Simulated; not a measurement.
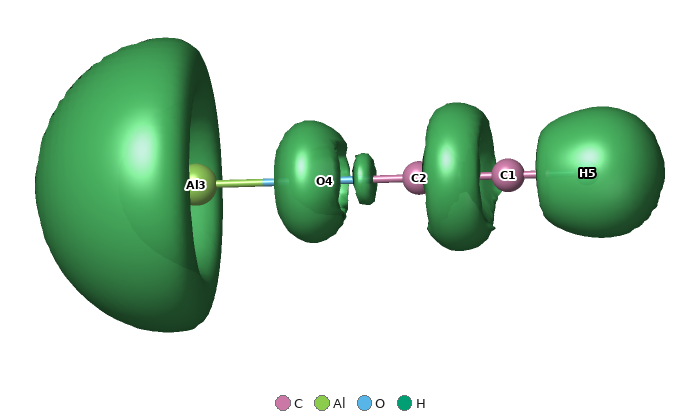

The picture shows: C2HAlO. Isosurface of the electron localisation function at 0.8 (green), seen from one side. Only the valence region is drawn (cores and ρ < 0.01 e/Å³ removed).

Geometry: PBE0-D3(BJ)/pcseg-1.

All numbers below come from an electronic-structure code, isolated molecule in a Gaussian basis; Kohn-Sham density functional theory, functional PBE0.

Input

```
crystal:
  periodic: [false, false, false]
  atoms:
    - {symbol: C, position_ang: [0.000000, 0.000000, -1.370587]}
    - {symbol: C, position_ang: [0.000000, 0.000000, -0.162911]}
    - {symbol: Al, position_ang: [0.000000, 0.000000, 2.859028]}
    - {symbol: O, position_ang: [0.000000, 0.000000, 1.113133]}
    - {symbol: H, position_ang: [0.000000, 0.000000, -2.438663]}
basis:
  gaussian:
    orbitals: def2-TZVPD
hamiltonian:
  xc: pbe0
output:
  forces: true
  orbitals: {seedname: orbitals}
```

Command:

```sh
dft run input.yaml --threads 1 --pin off --max-ram 2610MiB --events-out events.jsonl --progress --plain --runs-dir runs
```

Q: Identify the bonds, lone pairs and shells in this picture.

A: The ELF exceeds this value in one region between bonded C–C atoms (shared pairs), one region between bonded C–O atoms (shared pairs), one region around a hydrogen nucleus, one lobe on Al, pointing away from the bonds (lone pairs) and one region wrapped around O (its valence shell). Along the contacts the grid gives the following. C–C (1.21 Å): the ELF peaks at about 0.80 between the atoms: a multiple bond. C–O (1.28 Å): the ELF peaks at about 0.90 between the atoms (a polar covalent bond).

The run behind this (5 atoms in its input) took 5.7 s of wall time on one thread of Arm Neoverse V1. The host was shared, and the program was a development build.
